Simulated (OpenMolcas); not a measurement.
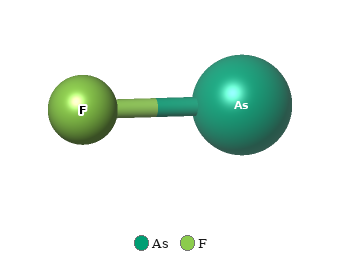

The molecule at the reference distance of 1.765 Å.

AsF: relativistic diatomic calculation (part 1 of 2)

- system: AsF.
- method: SA-CASSCF(8,6)/XMS-CASPT2 + RASSI spin-orbit (X2C scalar, AMFI), ANO-RCC-VTZP (OpenMolcas)

Input:
```
&GATEWAY
Coord
2
angstrom
As 0.0 0.0 0.0
F 0.0 0.0 1.7650
Basis=ANO-RCC-VTZP
Group=XY
RX2C
AMFI
ANGMom
0.0 0.0 0.0
RICD
&SEWARD
&GUESSORB
&RASSCF
FileOrb=$CurrDir/o31.orb
Symmetry=1
Spin=3
nActEl=8 0 0
Inactive=11 6
RAS2=2 4
CIRoot=5 5 1
Linear
Iterations=120 100
OrbListing=Nothing
PRWF=0.15
>>COPY $Project.RasOrb $CurrDir/o31.orb
>>COPY $Project.rasscf.h5 $CurrDir/r31.h5
&CASPT2
XMultistate=all
Imaginary=0.2
IPEA=0.25
MaxIter=40
>>COPY $Project.JobMix JOB001
&RASSCF
FileOrb=$CurrDir/o11.orb
Symmetry=1
Spin=1
nActEl=8 0 0
Inactive=11 6
RAS2=2 4
CIRoot=4 4 1
Linear
Iterations=120 100
OrbListing=Nothing
PRWF=0.15
>>COPY $Project.RasOrb $CurrDir/o11.orb
>>COPY $Project.rasscf.h5 $CurrDir/r11.h5
&CASPT2
XMultistate=all
Imaginary=0.2
IPEA=0.25
MaxIter=40
>>COPY $Project.JobMix JOB002
&RASSCF
FileOrb=$CurrDir/o32.orb
Symmetry=2
Spin=3
nActEl=8 0 0
Inactive=11 6
RAS2=2 4
CIRoot=4 4 1
Linear
Iterations=120 100
OrbListing=Nothing
PRWF=0.15
>>COPY $Project.RasOrb $CurrDir/o32.orb
>>COPY $Project.rasscf.h5 $CurrDir/r32.h5
&CASPT2
XMultistate=all
Imaginary=0.2
IPEA=0.25
MaxIter=40
>>COPY $Project.JobMix JOB003
&RASSCF
CIOnly
FileOrb=$CurrDir/ref.orb
Symmetry=2
Spin=1
nActEl=8 0 0
Inactive=11 6
RAS2=2 4
CIRoot=2 2 1
Linear
Iterations=120 100
OrbListing=Nothing
PRWF=0.15
>>COPY $Project.RasOrb $CurrDir/o12.orb
>>COPY $Project.rasscf.h5 $CurrDir/r12.h5
&CASPT2
XMultistate=all
Imaginary=0.2
IPEA=0.25
MaxIter=40
>>COPY $Project.JobMix JOB004
&RASSCF
FileOrb=$CurrDir/o52.orb
Symmetry=2
Spin=5
nActEl=8 0 0
Inactive=11 6
RAS2=2 4
CIRoot=2 2 1
Linear
Iterations=120 100
OrbListing=Nothing
PRWF=0.15
>>COPY $Project.RasOrb $CurrDir/o52.orb
>>COPY $Project.rasscf.h5 $CurrDir/r52.h5
&CASPT2
XMultistate=all
Imaginary=0.2
IPEA=0.25
MaxIter=40
>>COPY $Project.JobMix JOB005
&RASSI
Nr of JobIphs=5 5 4 4 2 2
1 2 3 4 5
1 2 3 4
1 2 3 4
1 2
1 2
SpinOrbit
EJob
Omega
MEES
MESO
Properties=4
'AngMom' 3 'Mltpl  1' 1 'Mltpl  1' 2 'Mltpl  1' 3
Thrs=1.0d-4
>>COPY $Project.rassi.h5 $CurrDir/so.h5
```

The first orbital files come from an earlier step.

Hardware: 1 thread of Intel Xeon (Sapphire Rapids), 32 GiB of memory available, shared host.

Launched with:
```bash
pymolcas m.inp (one call a module block, same work directory)
```

Output (extracts):
```
++    Wave function specifications:
      Number of closed shell electrons          34
      Number of electrons in active shells       8
      Number of inactive orbitals               17
      Number of active orbitals                  6
      Number of secondary orbitals              50
      Spin quantum number                      1.0
      State symmetry                             1
++    Orbital specifications:
      Symmetry species                           1   2
                                                 a   b
      Frozen orbitals                            0   0
      Inactive orbitals                         11   6
      Active orbitals                            2   4
      RAS2 orbitals                              2   4
      Secondary orbitals                        26  24
      Number of basis functions                 39  34
      printout of CI-coefficients larger than  0.15 for root  1
      energy=   -2358.608718
      conf/sym  11 2222     Coeff  Weight
            19  ud 22uu  -0.26998 0.07289
            22  02 22uu  -0.93147 0.86764
            23  02 2u2u   0.15432 0.02381
            41  02 u2u2   0.15432 0.02381
      printout of CI-coefficients larger than  0.15 for root  2
      energy=   -2358.374749
      conf/sym  11 2222     Coeff  Weight
            23  02 2u2u   0.69779 0.48691
            41  02 u2u2  -0.69779 0.48691
      printout of CI-coefficients larger than  0.15 for root  3
      energy=   -2358.374749
      conf/sym  11 2222     Coeff  Weight
            24  02 2uu2  -0.69779 0.48691
            40  02 u22u  -0.69779 0.48691
      printout of CI-coefficients larger than  0.15 for root  4
      energy=   -2358.371703
      conf/sym  11 2222     Coeff  Weight
            24  02 2uu2   0.70277 0.49388
            40  02 u22u  -0.70277 0.49388
      printout of CI-coefficients larger than  0.15 for root  5
      energy=   -2358.353376
      conf/sym  11 2222     Coeff  Weight
            19  ud 22uu   0.20540 0.04219
            22  02 22uu   0.16807 0.02825
            23  02 2u2u   0.67651 0.45767
            41  02 u2u2   0.67651 0.45767
      Natural orbitals and occupation numbers for root  1
      sym 1:   0.040906   1.959974
      sym 2:   1.990613   1.990613   1.008947   1.008947
      Natural orbitals and occupation numbers for root  2
      sym 1:   0.011961   1.989602
      sym 2:   1.500420   1.500420   1.498799   1.498799
      Natural orbitals and occupation numbers for root  3
      sym 1:   0.011961   1.989602
      sym 2:   1.500420   1.500420   1.498799   1.498799
      Natural orbitals and occupation numbers for root  4
      sym 1:   0.011939   1.989704
      sym 2:   1.500364   1.500364   1.498815   1.498815
      Natural orbitals and occupation numbers for root  5
      sym 1:   0.058384   1.943586
      sym 2:   1.634952   1.634952   1.364063   1.364063
      RASSCF energy for state  5                  -2358.35337558
::    RASSCF root number  1 Total energy:  -2358.60871762
::    RASSCF root number  2 Total energy:  -2358.37474884
::    RASSCF root number  3 Total energy:  -2358.37474884
::    RASSCF root number  4 Total energy:  -2358.37170293
::    RASSCF root number  5 Total energy:  -2358.35337558
      Von Neumann Entropy (Root   1) =  1.15285
++    Wave function specifications:
      Number of closed shell electrons           4
      Number of electrons in active shells       8
      Number of inactive orbitals                2
      Number of active orbitals                  6
      Number of secondary orbitals              50
      Spin quantum number                      1.0
      State symmetry                             1
      Number of CSFs                            49
      Number of CASSCF root(s) available         5
      CASPT2 state passed to geometry opt.       5
      A file JOBMIX will be created
      This is a MULTI-STATE CASSCF reference
      Number of CI roots used                    5
      These are:                                 1   2   3   4   5
      Off-diagonal elements of Heff are computed
  FINAL CASPT2 RESULT:
      Reference energy:       -2358.6087176156
      E2 (Non-variational):      -0.3511991106
      Shift correction:          -0.0040081284
      E2 (Variational):          -0.3552072390
      Total energy:           -2358.9639248546
      Reference weight:           0.89155
  FINAL CASPT2 RESULT:
      Reference energy:       -2358.3747488381
      E2 (Non-variational):      -0.2954460391
      Shift correction:          -0.0014470435
      E2 (Variational):          -0.2968930826
      Total energy:           -2358.6716419208
      Reference weight:           0.92407
  FINAL CASPT2 RESULT:
      Reference energy:       -2358.3747488381
      E2 (Non-variational):      -0.2954634330
      Shift correction:          -0.0014466958
      E2 (Variational):          -0.2969101289
      Total energy:           -2358.6716589670
      Reference weight:           0.92406
  FINAL CASPT2 RESULT:
      Reference energy:       -2358.3717029319
      E2 (Non-variational):      -0.2954969680
      Shift correction:          -0.0014412990
      E2 (Variational):          -0.2969382670
      Total energy:           -2358.6686411990
      Reference weight:           0.92419
  FINAL CASPT2 RESULT:
      Reference energy:       -2358.3533755839
      E2 (Non-variational):      -0.3053989957
      Shift correction:          -0.0020233233
      E2 (Variational):          -0.3074223190
      Total energy:           -2358.6607979028
      Reference weight:           0.91638
       Total XMS-CASPT2 energies:
::    XMS-CASPT2 Root  1     Total energy:  -2358.96151827
::    XMS-CASPT2 Root  2     Total energy:  -2358.67165943
::    XMS-CASPT2 Root  3     Total energy:  -2358.67164145
::    XMS-CASPT2 Root  4     Total energy:  -2358.66864875
::    XMS-CASPT2 Root  5     Total energy:  -2358.66319693
++    Wave function specifications:
      Number of closed shell electrons          34
      Number of electrons in active shells       8
      Number of inactive orbitals               17
      Number of active orbitals                  6
      Number of secondary orbitals              50
      Spin quantum number                      0.0
      State symmetry                             1
      printout of CI-coefficients larger than  0.15 for root  1
      energy=   -2358.590381
      conf/sym  11 2222     Coeff  Weight
            34  02 22ud  -0.97604 0.95265
      printout of CI-coefficients larger than  0.15 for root  2
      energy=   -2358.590381
      conf/sym  11 2222     Coeff  Weight
            33  02 2220  -0.69016 0.47632
            36  02 2202   0.69016 0.47632
      printout of CI-coefficients larger than  0.15 for root  3
      energy=   -2358.552937
      conf/sym  11 2222     Coeff  Weight
            33  02 2220  -0.69372 0.48125
            36  02 2202  -0.69372 0.48125
      printout of CI-coefficients larger than  0.15 for root  4
      energy=   -2358.359520
      conf/sym  11 2222     Coeff  Weight
            29  ud 2u2d  -0.15427 0.02380
            35  02 2u2d   0.68809 0.47347
            46  ud u2d2  -0.15427 0.02380
            49  02 u2d2   0.68809 0.47347
      Natural orbitals and occupation numbers for root  1
      sym 1:   0.037916   1.962790
      sym 2:   1.991718   1.991718   1.007929   1.007929
      Natural orbitals and occupation numbers for root  2
      sym 1:   0.037916   1.962790
      sym 2:   1.991718   1.991718   1.007929   1.007929
      Natural orbitals and occupation numbers for root  3
      sym 1:   0.039922   1.961317
      sym 2:   1.988270   1.988270   1.011110   1.011110
      Natural orbitals and occupation numbers for root  4
      sym 1:   0.012394   1.989081
      sym 2:   1.501279   1.501279   1.497983   1.497983
      RASSCF energy for state  4                  -2358.35952029
::    RASSCF root number  1 Total energy:  -2358.59038121
::    RASSCF root number  2 Total energy:  -2358.59038121
::    RASSCF root number  3 Total energy:  -2358.55293689
::    RASSCF root number  4 Total energy:  -2358.35952029
      Von Neumann Entropy (Root   1) =  1.14342
++    Wave function specifications:
      Number of closed shell electrons           4
      Number of electrons in active shells       8
      Number of inactive orbitals                2
      Number of active orbitals                  6
      Number of secondary orbitals              50
      Spin quantum number                      0.0
      State symmetry                             1
      Number of CSFs                            57
      Number of CASSCF root(s) available         4
      CASPT2 state passed to geometry opt.       4
      A file JOBMIX will be created
      This is a MULTI-STATE CASSCF reference
      Number of CI roots used                    4
      These are:                                 1   2   3   4
      Off-diagonal elements of Heff are computed
  FINAL CASPT2 RESULT:
      Reference energy:       -2358.5903812057
      E2 (Non-variational):      -0.3316319284
      Shift correction:          -0.0021009996
      E2 (Variational):          -0.3337329281
      Total energy:           -2358.9241141338
      Reference weight:           0.91069
  FINAL CASPT2 RESULT:
      Reference energy:       -2358.5903812057
      E2 (Non-variational):      -0.3316555000
      Shift correction:          -0.0021033174
      E2 (Variational):          -0.3337588174
      Total energy:           -2358.9241400231
      Reference weight:           0.91066
  FINAL CASPT2 RESULT:
      Reference energy:       -2358.5529368873
      E2 (Non-variational):      -0.3355983846
      Shift correction:          -0.0021266413
      E2 (Variational):          -0.3377250259
      Total energy:           -2358.8906619132
      Reference weight:           0.90832
  FINAL CASPT2 RESULT:
      Reference energy:       -2358.3595202860
      E2 (Non-variational):      -0.3271321063
      Shift correction:          -0.0028187224
      E2 (Variational):          -0.3299508287
      Total energy:           -2358.6894711147
      Reference weight:           0.89870
       Total XMS-CASPT2 energies:
::    XMS-CASPT2 Root  1     Total energy:  -2358.92419861
::    XMS-CASPT2 Root  2     Total energy:  -2358.92405555
::    XMS-CASPT2 Root  3     Total energy:  -2358.89066191
::    XMS-CASPT2 Root  4     Total energy:  -2358.68947111
++    Wave function specifications:
      Number of closed shell electrons          34
      Number of electrons in active shells       8
      Number of inactive orbitals               17
      Number of active orbitals                  6
      Number of secondary orbitals              50
      Spin quantum number                      1.0
      State symmetry                             2
      printout of CI-coefficients larger than  0.15 for root  1
      energy=   -2358.474621
      conf/sym  11 2222     Coeff  Weight
            12  u2 220u   0.98237 0.96505
      printout of CI-coefficients larger than  0.15 for root  2
      energy=   -2358.474621
      conf/sym  11 2222     Coeff  Weight
            10  u2 22u0   0.98237 0.96505
      printout of CI-coefficients larger than  0.15 for root  3
      energy=   -2358.354521
      conf/sym  11 2222     Coeff  Weight
            53  0u 22u2  -0.98651 0.97320
      printout of CI-coefficients larger than  0.15 for root  4
      energy=   -2358.354521
      conf/sym  11 2222     Coeff  Weight
            52  0u 222u  -0.98651 0.97320
      Natural orbitals and occupation numbers for root  1
      sym 1:   1.007504   1.979533
      sym 2:   1.994467   1.980413   0.033003   1.005080
      Natural orbitals and occupation numbers for root  2
      sym 1:   1.007504   1.979533
      sym 2:   1.980413   1.994467   1.005080   0.033003
      Natural orbitals and occupation numbers for root  3
      sym 1:   0.017731   1.002866
      sym 2:   1.997019   1.999386   1.000138   1.982860
      Natural orbitals and occupation numbers for root  4
      sym 1:   0.017731   1.002866
      sym 2:   1.999386   1.997019   1.982860   1.000138
      RASSCF energy for state  4                  -2358.35452069
::    RASSCF root number  1 Total energy:  -2358.47462137
::    RASSCF root number  2 Total energy:  -2358.47462137
::    RASSCF root number  3 Total energy:  -2358.35452070
::    RASSCF root number  4 Total energy:  -2358.35452069
      Von Neumann Entropy (Root   1) =  1.12763
++    Wave function specifications:
      Number of closed shell electrons           4
      Number of electrons in active shells       8
      Number of inactive orbitals                2
      Number of active orbitals                  6
      Number of secondary orbitals              50
      Spin quantum number                      1.0
      State symmetry                             2
      Number of CSFs                            56
      Number of CASSCF root(s) available         4
      CASPT2 state passed to geometry opt.       4
      A file JOBMIX will be created
      This is a MULTI-STATE CASSCF reference
      Number of CI roots used                    4
      These are:                                 1   2   3   4
      Off-diagonal elements of Heff are computed
  FINAL CASPT2 RESULT:
      Reference energy:       -2358.4746213694
      E2 (Non-variational):      -0.3654241973
      Shift correction:          -0.0025243231
      E2 (Variational):          -0.3679485203
      Total energy:           -2358.8425698898
      Reference weight:           0.89907
  FINAL CASPT2 RESULT:
      Reference energy:       -2358.4746213694
      E2 (Non-variational):      -0.3654242020
      Shift correction:          -0.0025243237
      E2 (Variational):          -0.3679485257
      Total energy:           -2358.8425698951
      Reference weight:           0.89907
  FINAL CASPT2 RESULT:
      Reference energy:       -2358.3545206950
      E2 (Non-variational):      -0.3786685988
      Shift correction:          -0.0056135581
      E2 (Variational):          -0.3842821570
      Total energy:           -2358.7388028520
      Reference weight:           0.87572
  FINAL CASPT2 RESULT:
      Reference energy:       -2358.3545206949
      E2 (Non-variational):      -0.3786685980
      Shift correction:          -0.0056135581
      E2 (Variational):          -0.3842821561
      Total energy:           -2358.7388028510
      Reference weight:           0.87572
       Total XMS-CASPT2 energies:
::    XMS-CASPT2 Root  1     Total energy:  -2358.84248875
::    XMS-CASPT2 Root  2     Total energy:  -2358.84248875
::    XMS-CASPT2 Root  3     Total energy:  -2358.73888399
::    XMS-CASPT2 Root  4     Total energy:  -2358.73888399
++    Wave function specifications:
      Number of closed shell electrons          34
      Number of electrons in active shells       8
      Number of inactive orbitals               17
      Number of active orbitals                  6
      Number of secondary orbitals              50
      Spin quantum number                      0.0
      State symmetry                             2
      printout of CI-coefficients larger than  0.15 for root  1
      energy=   -2358.304061
      conf/sym  11 2222     Coeff  Weight
            45  0u 22d2  -0.99233 0.98472
      printout of CI-coefficients larger than  0.15 for root  2
      energy=   -2358.304061
      conf/sym  11 2222     Coeff  Weight
            44  0u 222d   0.99233 0.98472
      Natural orbitals and occupation numbers for root  1
      sym 1:   0.008370   1.003857
      sym 2:   1.997857   1.998507   1.000168   1.991241
      Natural orbitals and occupation numbers for root  2
      sym 1:   0.008370   1.003857
      sym 2:   1.998507   1.997857   1.991241   1.000168
      RASSCF energy for state  2                  -2358.30406069
::    RASSCF root number  1 Total energy:  -2358.30406069
::    RASSCF root number  2 Total energy:  -2358.30406069
      Von Neumann Entropy (Root   1) =  1.04109
SPIN-FREE ENERGIES:
  (Shifted by EMIN (a.u.) =      -2358.9615182726)
 SF State       Relative EMIN(au)   Rel lowest level(eV)    D:o, cm**(-1)      Abs_M
     1             0.0000000000        0.0000000000              0.0000         0.0
     6             0.0373196665        1.0155198588           8190.7200         2.0
     7             0.0374627218        1.0194125928           8222.1171         2.0
     8             0.0708563590        1.9280997540          15551.1733         0.0
    10             0.1190295190        3.2389582173          26123.9598         1.0
    11             0.1190295247        3.2389583701          26123.9610         1.0
    12             0.2226342789        6.0581873558          48862.5763         1.0
    13             0.2226342799        6.0581873825          48862.5765         1.0
     9             0.2720471582        7.4027802992          59707.4498         0.0
     2             0.2898588392        7.8874608295          63616.6619         2.0
     3             0.2898768182        7.8879500644          63620.6078         2.0
     4             0.2928695196        7.9693856176          64277.4299         0.0
     5             0.2983213418        8.1177372558          65473.9665         0.0
    14             0.3079893609        8.3808174590          67595.8514         1.0
    15             0.3079893683        8.3808176613          67595.8531         1.0
    16             0.3124534108        8.5022904449          68575.5972         1.0
    17             0.3124534676        8.5022919905          68575.6096         1.0
```

(Continued in part 2.) Outcome of the run: converged; components of a degenerate state are split by 31 cm⁻¹.
